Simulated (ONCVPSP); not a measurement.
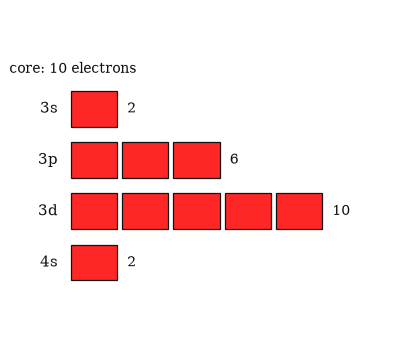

The valence shells of the reference configuration: a box for each of the 2l + 1 orbitals, shaded by the share of the shell that is filled, with the electron count at the right.

Run report: Zn, pseudopotential generation (part 1 of 2)

Zinc (Zn, Z = 30), core [Ne], reference valence 3s2 3p6 3d10 4s2, valence charge 20. Computed at this level: ONCV potential, LDA (Perdew-Wang 92), fully relativistic, made with ONCVPSP 4.0.1.

**Input file**
```
# ATOM AND REFERENCE CONFIGURATION
# atsym  z   nc   nv     iexc    psfile
  Zn 30.00    3    4  -001012      upf
#
#   n    l    f
    1    0    2.00
    2    0    2.00
    2    1    6.00
    3    0    2.00
    3    1    6.00
    3    2   10.00
    4    0    2.00
#
# PSEUDOPOTENTIAL AND OPTIMIZATION
# lmax
    2
#
#   l,   rc,      ep,       ncon, nbas, qcut
    0    1.10    0.00    3    8   13.20
    1    0.40    0.00    4    7   20.20
    2    0.70    0.00    5    8   14.10
#
# LOCAL POTENTIAL
# lloc, lpopt,  rc(5),   dvloc0
    4    5    0.40    6.00
#
# VANDERBILT-KLEINMAN-BYLANDER PROJECTORs
# l, nproj, debl
    0    2    0.30
    1    2    3.40
    2    2    1.30
#
# MODEL CORE CHARGE
# icmod, fcfact, rcfact
    3    4.75    1.30
#
# LOG DERIVATIVE ANALYSIS
# epsh1, epsh2, depsh
   -6.00    5.00    0.04
#
# OUTPUT GRID
# rlmax, drl
    6.00    0.01
#
# TEST CONFIGURATIONS
# ncnf
    4
# nvcnf
#   n    l    f
    4
    3    0    2.00
    3    1    6.00
    3    2   10.00
    4    0    1.00
#
    4
    3    0    2.00
    3    1    6.00
    3    2   10.00
    4    0    0.00
#
    4
    3    0    2.00
    3    1    6.00
    3    2    9.00
    4    0    0.00
#
    5
    3    0    2.00
    3    1    6.00
    3    2   10.00
    4    0    1.00
    4    1    1.00
#
```

Hardware: 1 CPU thread, shared host.

Launched with:
```bash
oncvpspr.x < Zn.dat > Zn.out
```

**The program's output (extracts)**
```
ONCVPSP  (Optimized Norm-Conservinng Vanderbilt PSeudopotential)
relativistic version 4.0.1

#   n    l    f        energy (Ha)
    1    0    2.00    -3.4928929D+02
    2    0    2.00    -4.2473234D+01
    2    1    6.00    -3.6574595D+01    -3.7449955D+01
    3    0    2.00    -4.7256126D+00
    3    1    6.00    -3.0220607D+00    -3.1351952D+00
    3    2   10.00    -3.7782915D-01    -3.9098710D-01
    4    0    2.00    -2.2854876D-01

Reference configufation results
  iterations    31
  all-electron total energy (Ha)   -1.79338544D+03

Begin loop to  construct optimized pseudo wave functions
and semi-local pseudopoentials for all angular momenta

Calculating optimized projector #   1

 for l=   0

    Fraction of norm inside rc  0.933817
    Optimizing pswf for qcut=  13.18 a_B^-1,  ecut=  86.88 Ha
    Residual kinetic energy error=  7.21D-08 Ha

    Energy error per electron        Cutoff
         Ha          eV             Ha
         0.01000     0.27211       40.77
         0.00100     0.02721       53.74
         0.00010     0.00272       64.11
         0.00001     0.00027       72.22

Calculating optimized projector #   2

 for l=   0

    Fraction of norm inside rc  0.033274
    Optimizing pswf for qcut=  13.18 a_B^-1,  ecut=  86.88 Ha
    Residual kinetic energy error=  1.80D-08 Ha

    Energy error per electron        Cutoff
         Ha          eV             Ha
         0.01000     0.27211       23.39
         0.00100     0.02721       43.71
         0.00010     0.00272       56.95
         0.00001     0.00027       67.35

   Wellstate for l =  1  n =  4 kap= -2
     eigenvalue =   0.3779
     asymptotic potential =   0.8779
     half-point radius =  2.7504

Calculating optimized projector #   1

 for l=   1

    Fraction of norm inside rc  0.102767
    Optimizing pswf for qcut=  20.20 a_B^-1,  ecut= 203.92 Ha
    Residual kinetic energy error=  2.60D-01 Ha

    Energy error per electron        Cutoff
         Ha          eV             Ha
         0.01000     0.27211      870.85
         0.00100     0.02721     1196.98

Calculating optimized projector #   2

 for l=   1

    Fraction of norm inside rc  0.009305
    Optimizing pswf for qcut=  20.20 a_B^-1,  ecut= 203.92 Ha
    Residual kinetic energy error=  1.25D-02 Ha

    Energy error per electron        Cutoff
         Ha          eV             Ha
         0.01000     0.27211      217.10
         0.00100     0.02721     1086.56
         0.00010     0.00272     1325.14
         0.00001     0.00027     2077.97

   Wellstate for l =  1  n =  4 kap=  1
     eigenvalue =   0.2648

Calculating optimized projector #   1

 for l=   1

    Fraction of norm inside rc  0.108159
    Optimizing pswf for qcut=  20.20 a_B^-1,  ecut= 203.92 Ha
    Residual kinetic energy error=  2.36D-01 Ha

    Energy error per electron        Cutoff
         Ha          eV             Ha
         0.01000     0.27211      864.47
         0.00100     0.02721     1180.02

Calculating optimized projector #   2

 for l=   1

    Fraction of norm inside rc  0.009636
    Optimizing pswf for qcut=  20.20 a_B^-1,  ecut= 203.92 Ha
    Residual kinetic energy error=  1.08D-02 Ha

    Energy error per electron        Cutoff
         Ha          eV             Ha
         0.01000     0.27211      208.51
         0.00100     0.02721     1081.17
         0.00010     0.00272     1321.37
         0.00001     0.00027     2055.03

   Wellstate for l =  2  n =  4 kap= -3
     eigenvalue =   0.9222
     asymptotic potential =   1.4222
     half-point radius =  3.1864

Calculating optimized projector #   1

 for l=   2

    Fraction of norm inside rc  0.425927
    Optimizing pswf for qcut=  14.08 a_B^-1,  ecut=  99.19 Ha
    Residual kinetic energy error=  7.03D-02 Ha

    Energy error per electron        Cutoff
         Ha          eV             Ha
         0.01000     0.27211      316.08
         0.00100     0.02721      430.96
         0.00010     0.00272      486.55
         0.00001     0.00027      542.78

Calculating optimized projector #   2

 for l=   2

    Fraction of norm inside rc  0.059721
    Optimizing pswf for qcut=  14.08 a_B^-1,  ecut=  99.19 Ha
    Residual kinetic energy error=  1.10D-02 Ha

    Energy error per electron        Cutoff
         Ha          eV             Ha
         0.01000     0.27211      100.30
         0.00100     0.02721      197.34
         0.00010     0.00272      555.71
         0.00001     0.00027      629.53

   Wellstate for l =  2  n =  4 kap=  2
     eigenvalue =   0.9090

Calculating optimized projector #   1

 for l=   2

    Fraction of norm inside rc  0.431302
    Optimizing pswf for qcut=  14.08 a_B^-1,  ecut=  99.19 Ha
    Residual kinetic energy error=  7.26D-02 Ha

    Energy error per electron        Cutoff
         Ha          eV             Ha
         0.01000     0.27211      320.38
         0.00100     0.02721      432.16
         0.00010     0.00272      487.26
         0.00001     0.00027      544.37

Calculating optimized projector #   2

 for l=   2

    Fraction of norm inside rc  0.059234
    Optimizing pswf for qcut=  14.08 a_B^-1,  ecut=  99.19 Ha
    Residual kinetic energy error=  1.12D-02 Ha

    Energy error per electron        Cutoff
         Ha          eV             Ha
         0.01000     0.27211      100.52
         0.00100     0.02721      198.29
         0.00010     0.00272      556.25
         0.00001     0.00027      629.83

Construct Vanderbilt / Kleinmman-Bylander projectors

B matrix Hermiticity error, ll=  0  kap= -1
   1   2    5.6362D-04

  Orthonormal projector coefficients  4.1414E+01  3.4935E+00

B matrix Hermiticity error, ll=  1  kap= -2
   1   2    3.6835D-04

  Orthonormal projector coefficients -4.8487E+02  5.0415E+01

B matrix Hermiticity error, ll=  1  kap=  1
   1   2    3.9002D-04

  Orthonormal projector coefficients -4.7978E+02  4.6527E+01

B matrix Hermiticity error, ll=  2  kap= -3
   1   2    1.7340D-04

  Orthonormal projector coefficients -2.9124E+02 -1.4781E+01

B matrix Hermiticity error, ll=  2  kap=  2
   1   2    1.7569D-04

  Orthonormal projector coefficients -2.9001E+02 -1.4719E+01

 Orthonormal scalar projector coefficients, l =  1
 -4.8309E+02  4.9092E+01 -7.3220E-02  1.5639E-02

 Orthonormal spin-orbit projector coefficients, l =  1
 -1.0977E+01  7.5071E+00  3.0961E+00 -4.2575E-01

 Orthonormal scalar projector coefficients, l =  2
 -2.9075E+02 -1.4756E+01 -4.6139E-04 -4.2974E-05

 Orthonormal spin-orbit projector coefficients, l =  2
 -5.6152E-01  7.0344E-02 -4.6911E-02  2.0404E-02

Model core correction analysis
  based on d2Exc/dn_idn_j

d2excae - all-electron derivatives

   -3.195963D-02   -2.995567D-02   -2.267963D-02   -1.596905D-03
   -2.995570D-02   -2.898838D-02   -2.225139D-02   -1.921815D-03
   -2.267971D-02   -2.225144D-02   -2.059088D-02   -5.137418D-03
   -1.596902D-03   -1.921792D-03   -5.136768D-03   -2.676432D-02

d2excps - pseudofunction derivatives with no core correction

   -4.468619D-02   -4.215602D-02   -3.427852D-02   -2.307340D-03
   -4.215608D-02   -4.091668D-02   -3.270628D-02   -2.654884D-03
   -3.427874D-02   -3.270644D-02   -3.001010D-02   -6.626966D-03
   -2.307348D-03   -2.654843D-03   -6.625905D-03   -3.041294D-02

rms 2nd derivative error    8.653705E-03

rmatch, rhocmatch    0.3303   99.9694

Teter function model core charge with specified parameters

d2excps - pseudofunction derivatives with core correction

   -4.065042D-02   -3.900672D-02   -3.194340D-02   -2.066744D-03
   -3.900673D-02   -3.828758D-02   -3.101404D-02   -2.466936D-03
   -3.194357D-02   -3.101418D-02   -2.828960D-02   -6.490971D-03
   -2.066737D-03   -2.466888D-03   -6.489906D-03   -3.039853D-02

rms 2nd derivative error    6.746437E-03

Pseudoatom total energy -227.139408

Diagnostic tests using Vanderbilt-Kleinman-Bylander pseudopotentials
  relativistic with J = L +/- 1/2 projectors

   l  kap   rcore       rmatch      e in        delta e    norm test   slope test

   0  -1   1.1058621   1.1394384  -4.7256126   0.0000038   1.0002409   1.0002273
   0  -1   1.1058621   1.1394384  -0.2285488   0.0000092   1.0000679   1.0000551

   1  -2   0.4023854   0.4146027  -3.0220607   0.0006024   1.0004116   1.0002966
   1   1   0.4023854   0.4146027  -3.1351952   0.0026549   1.0006294   1.0005902
   1  -2   0.4023854   0.4146027   0.3779393   0.0029569   1.0014846   1.0014846
   1   1   0.4023854   0.4146027   0.3681668   0.0037380   1.0014649   1.0014649

   2  -3   0.7018664   0.7231765  -0.3778291  -0.0000960   1.0001524   1.0002563
   2   2   0.7018664   0.7231765  -0.3909871   0.0002544   1.0002255   0.9998886
   2  -3   0.7018664   0.7231765   0.9221709  -0.0000553   1.0004670   1.0004670
   2   2   0.7018664   0.7231765   0.9200567   0.0000029   1.0004769   1.0004769

Diagnostic tests using Vanderbilt-Kleinman-Bylander pseudopotentials
  relativistic with scalar and spin-orbit non-local projectors

   l  kap   rcore       rmatch      e in        delta e    norm test   slope test

   0  -1   1.1058621   1.1394384  -4.7256126   0.0000038   1.0002409   1.0002273
   0  -1   1.1058621   1.1394384  -0.2285488   0.0000092   1.0000679   1.0000551

   1  -2   0.4023854   0.4146027  -3.0220607   0.0002298   1.0003003   1.0003646
   1   1   0.4023854   0.4146027  -3.1351952   0.0022955   1.0005281   1.0006596
   1  -2   0.4023854   0.4146027   0.3779393   0.0002967   1.0014016   1.0014016
   1   1   0.4023854   0.4146027   0.3681668   0.0013559   1.0013835   1.0013835

   2  -3   0.7018664   0.7231765  -0.3778291  -0.0000736   1.0001561   1.0003063
   2   2   0.7018664   0.7231765  -0.3909871   0.0002772   1.0002290   0.9999375
   2  -3   0.7018664   0.7231765   0.9221709   0.0000055   1.0004624   1.0004624
   2   2   0.7018664   0.7231765   0.9200567   0.0000642   1.0004722   1.0004722

Ghost test for J = L + 1/2

 Testing for bound ghosts
   n   l    E NL Schr. Eq   E Basis Diag.   E Cutoff

   1   0       -4.725609       -4.725594    215.80
   2   0       -0.228540        0.007853    215.80

       1                      -33.596225   1350.45  WARNING - GHOST(-)
   2   1       -3.021458       -2.246158   1350.45

   3   2       -0.377925       -0.285061    697.64

 Testing for highly-localized positive-energy ghosts
       l    <radius>/rc     E Basis Diag.   E Cutoff

       0        0.269343        7.815222    215.80  WARNING - GHOST(+)

       1        0.288706      515.741837   1350.45  WARNING - GHOST(+)

       2        0.954929       21.286719    697.64  WARNING - GHOST(+)

Ghost test for J = L - 1/2

 Testing for bound ghosts
   n   l    E NL Schr. Eq   E Basis Diag.   E Cutoff

   1   0       -4.725609       -4.725594    215.80
   2   0       -0.228540        0.007853    215.80

       1                      -34.074952   1350.45  WARNING - GHOST(-)
   2   1       -3.132540       -2.398851   1350.45

   3   2       -0.390733       -0.300328    697.64

 Testing for highly-localized positive-energy ghosts
       l    <radius>/rc     E Basis Diag.   E Cutoff

       0        0.269343        7.815222    215.80  WARNING - GHOST(+)

       1        0.286123      522.449920   1350.45  WARNING - GHOST(+)

       2        0.932173       21.599816    697.64  WARNING - GHOST(+)

Test configuration 0

   n   l kap    f        eae           eps        diff
   1   0  -1  2.0000 -349.28929142
   2   0  -1  2.0000  -42.47323408
   2   1  -2  4.0000  -36.57459503
   2   1   1  2.0000  -37.44995475
   3   0  -1  2.0000   -4.72561259   -4.72560884    3.75E-06
   3   1  -2  4.0000   -3.02206066   -3.02145829    6.02E-04
   3   1   1  2.0000   -3.13519520   -3.13254035    2.65E-03
   3   2  -3  6.0000   -0.37782915   -0.37792514   -9.60E-05
   3   2   2  4.0000   -0.39098710   -0.39073266    2.54E-04
   4   0  -1  2.0000   -0.22854876   -0.22853952    9.24E-06

    Total energies and differences
      AE_ref= -1.79338544E+03  AE_tst= -1.79338544E+03  dif=  0.00E+00
      PS_ref= -2.27139408E+02  PS_tst= -2.27139408E+02  dif=  7.96E-13
      PSP excitation error= -7.96E-13

Test configuration 1

   n   l kap    f        eae           eps        diff
   1   0  -1  2.0000 -349.64926350
   2   0  -1  2.0000  -42.82566924
   2   1  -2  4.0000  -36.92765225
   2   1   1  2.0000  -37.80309430
   3   0  -1  2.0000   -5.08396592   -5.08360734    3.59E-04
   3   1  -2  4.0000   -3.38088672   -3.38008284    8.04E-04
   3   1   1  2.0000   -3.49384980   -3.49099940    2.85E-03
   3   2  -3  6.0000   -0.73410224   -0.73424004   -1.38E-04
   3   2   2  4.0000   -0.74735777   -0.74714693    2.11E-04
   4   0  -1  1.0000   -0.52699997   -0.52695209    4.79E-05

    Total energies and differences
      AE_ref= -1.79338544E+03  AE_tst= -1.79301117E+03  dif=  3.74E-01
      PS_ref= -2.27139408E+02  PS_tst= -2.26765163E+02  dif=  3.74E-01
      PSP excitation error=  2.72E-05

Test configuration 2

   n   l kap    f        eae           eps        diff
   1   0  -1  2.0000 -350.06583502
   2   0  -1  2.0000  -43.23037084
   2   1  -2  4.0000  -37.33332924
   2   1   1  2.0000  -38.20890189
   3   0  -1  2.0000   -5.49643528   -5.49557338    8.62E-04
   3   1  -2  4.0000   -3.79377803   -3.79266774    1.11E-03
   3   1   1  2.0000   -3.90654867   -3.90340084    3.15E-03
   3   2  -3  6.0000   -1.14210334   -1.14230720   -2.04E-04
   3   2   2  4.0000   -1.15550939   -1.15536774    1.42E-04
   4   0  -1  0.0000   -0.85390607   -0.85390607    0.00E+00

    Total energies and differences
      AE_ref= -1.79338544E+03  AE_tst= -1.79232163E+03  dif=  1.06E+00
      PS_ref= -2.27139408E+02  PS_tst= -2.26075705E+02  dif=  1.06E+00
      PSP excitation error=  1.15E-04

Test configuration 3

   n   l kap    f        eae           eps        diff
   1   0  -1  2.0000 -350.85673137
   2   0  -1  2.0000  -44.04053420
   2   1  -2  4.0000  -38.14156782
   2   1   1  2.0000  -39.01691902
   3   0  -1  2.0000   -6.26549210   -6.26632516   -8.33E-04
   3   1  -2  4.0000   -4.55475644   -4.55429227    4.64E-04
   3   1   1  2.0000   -4.66957490   -4.66704964    2.53E-03
   3   2  -3  5.4000   -1.87079097   -1.87092967   -1.39E-04
   3   2   2  3.6000   -1.88538819   -1.88515376    2.34E-04
   4   0  -1  0.0000   -1.31073481   -1.31073481    0.00E+00

    Total energies and differences
      AE_ref= -1.79338544E+03  AE_tst= -1.79081872E+03  dif=  2.57E+00
      PS_ref= -2.27139408E+02  PS_tst= -2.24572751E+02  dif=  2.57E+00
      PSP excitation error=  6.35E-05

Test configuration 4

   n   l kap    f        eae           eps        diff
   1   0  -1  2.0000 -349.37097604
   2   0  -1  2.0000  -42.55071627
   2   1  -2  4.0000  -36.65231482
   2   1   1  2.0000  -37.52771363
   3   0  -1  2.0000   -4.80706160   -4.80693234    1.29E-04
   3   1  -2  4.0000   -3.10370202   -3.10306741    6.35E-04
   3   1   1  2.0000   -3.21674326   -3.21406442    2.68E-03
   3   2  -3  6.0000   -0.45764497   -0.45783185   -1.87E-04
   3   2   2  4.0000   -0.47086304   -0.47070204    1.61E-04
   4   0  -1  1.0000   -0.28076507   -0.28077524   -1.02E-05
   4   1  -2  0.6667   -0.08184190   -0.08183067    1.12E-05
   4   1   1  0.3333   -0.08486314   -0.08480349    5.96E-05

    Total energies and differences
      AE_ref= -1.79338544E+03  AE_tst= -1.79319501E+03  dif=  1.90E-01
      PS_ref= -2.27139408E+02  PS_tst= -2.26948939E+02  dif=  1.90E-01
      PSP excitation error= -3.30E-05
```

(Continued in part 2.) Outcome of the run: generated, with a ghost state.

Timing: the ONCVPSP run behind this took 5.4 s (wall time) on one thread (processor not recorded).
